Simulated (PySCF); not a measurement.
Run report: CuPH$_{3}$Br, NMR shielding calculation

System: CuPH$_{3}$Br (Cu(PH3)Br), SMILES [PH3]->[Cu][Br].
Method: GIAO B3LYP/pcSseg-1 Cu:pcSseg-2 NMR shielding, non-relativistic, gas phase (PySCF 2.14.0).

The geometry comes from this level: PBE0-D3(BJ)/def2-SVP. It belongs to a series of runs on one base structure; here: anion: Cl to Br. Figures and captions count atoms from 1; the log counts them from 0 in places.

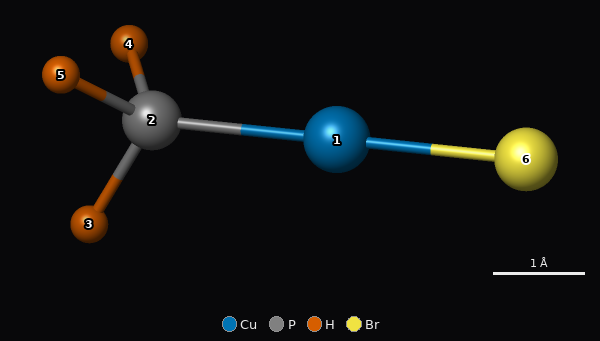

**Figure 1.** The structure (ball-and-stick view, seen at a tilt; atoms are numbered from 1 in the order of the input). Sticks mark near contacts.

## The input
```
{"job": {"kind": "nmr", "xc": "B3LYP", "basis": {"default": "pcSseg-1", "Cu": "pcSseg-2"}, "pop": false}, "charge": 0, "multiplicity": 1}
Cu    -0.000698     0.014608    -1.430678
P     -0.001400    -0.001631     0.751055
H      1.232071    -0.109773     1.443713
H     -0.704665    -1.026384     1.435266
H     -0.530190     1.109041     1.458005
Br     0.004873     0.014160    -3.657351
```

The first line tells a small driver script what to run in PySCF; the rest is the geometry in Å.

Machine: 1 CPU thread, shared host.

## Log
```
coarse grid: 28600 points
cycle   1  E = -4555.8525934581  dE =  3.037e-01  |g| = 4.933e+00  |ddm| = 2.684e+00
cycle   2  E = -4549.9889893692  dE =  5.864e+00  |g| = 1.002e+01  |ddm| = 4.806e+00
cycle   3  E = -4557.3857807120  dE = -7.397e+00  |g| = 2.078e+00  |ddm| = 3.630e+00
cycle   4  E = -4557.6186216218  dE = -2.328e-01  |g| = 7.630e-01  |ddm| = 1.631e+00
cycle   5  E = -4557.7687445122  dE = -1.501e-01  |g| = 2.407e-01  |ddm| = 1.116e+00
cycle   6  E = -4557.7748992653  dE = -6.155e-03  |g| = 4.133e-02  |ddm| = 1.136e-01
cycle   7  E = -4557.7752911703  dE = -3.919e-04  |g| = 8.262e-03  |ddm| = 4.965e-02
cycle   8  E = -4557.7753044240  dE = -1.325e-05  |g| = 2.442e-03  |ddm| = 8.594e-03
cycle   9  E = -4557.7753058415  dE = -1.418e-06  |g| = 5.822e-04  |ddm| = 3.154e-03
final grid: 54160 points
cycle  10  E = -4557.7753191810  dE =  2.739e-07  |g| = 2.102e-03  |ddm| = 9.928e-04
cycle  11  E = -4557.7753152856  dE =  3.895e-06  |g| = 7.494e-03  |ddm| = 3.002e-03
cycle  12  E = -4557.7753195317  dE = -4.246e-06  |g| = 1.382e-04  |ddm| = 2.256e-03
cycle  13  E = -4557.7753195350  dE = -3.301e-09  |g| = 1.410e-05  |ddm| = 1.143e-04
cycle  14  E = -4557.7753195350  dE = -1.273e-11  |g| = 2.957e-06  |ddm| = 9.517e-06
```

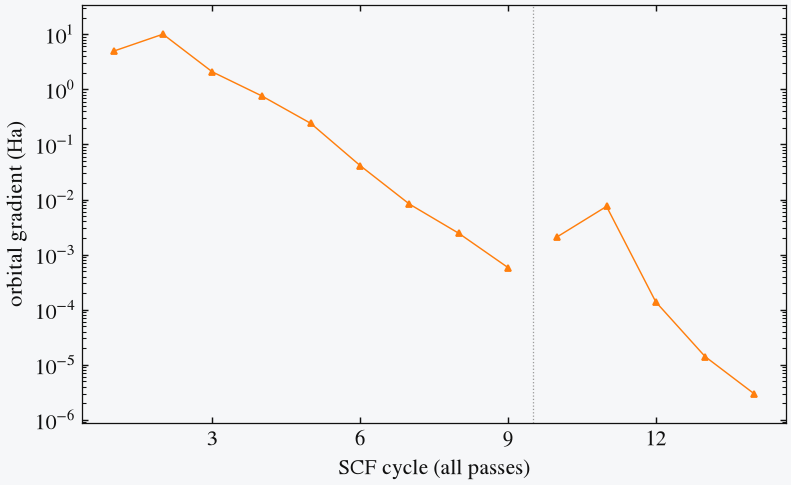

**Figure 2.** Convergence of the self-consistent field: orbital gradient against the SCF cycle. The dotted line marks the change from a coarse to the final integration grid. The first 9 cycles use a coarse grid, the final grid takes over at cycle 10, and the field converges after 14 cycles in all.

```
converged SCF energy = -4557.7753195350

GIAO shielding tensors (ppm)
atom      isotropic    diamagn.    paramagn.     s11        s22        s33       span
  0 Cu    1114.865    2406.453   -1291.588    528.071    528.393   2288.131   1760.060
  1 P      520.767     966.701    -445.934    518.484    518.584    525.234      6.750
  2 H       27.815      27.891      -0.077     22.842     24.191     36.410     13.569
  3 H       27.814      27.893      -0.079     22.841     24.195     36.407     13.566
  4 H       27.818      27.882      -0.064     22.850     24.175     36.428     13.578
  5 Br    2806.860    3123.113    -316.253   2675.050   2675.853   3069.677    394.628
```

## Summary

| quantity | value |
| --- | --- |
| outcome | converged |
| total energy | −4557.775320 hartree |
| HOMO | −6.29 eV |
| LUMO | −0.92 eV |
| dipole moment | 7.77 D |
| isotropic shielding, Cu | 1114.9 ppm |
| isotropic shielding, P | 520.8 ppm |
| isotropic shielding, H | 27.8 ppm |
| isotropic shielding, Br | 2806.9 ppm |
| wall time | 7.5 s |
| peak memory | 0.84 GiB |

## Notes

Spin–orbit coupling is left out, which matters for the heavy atoms.
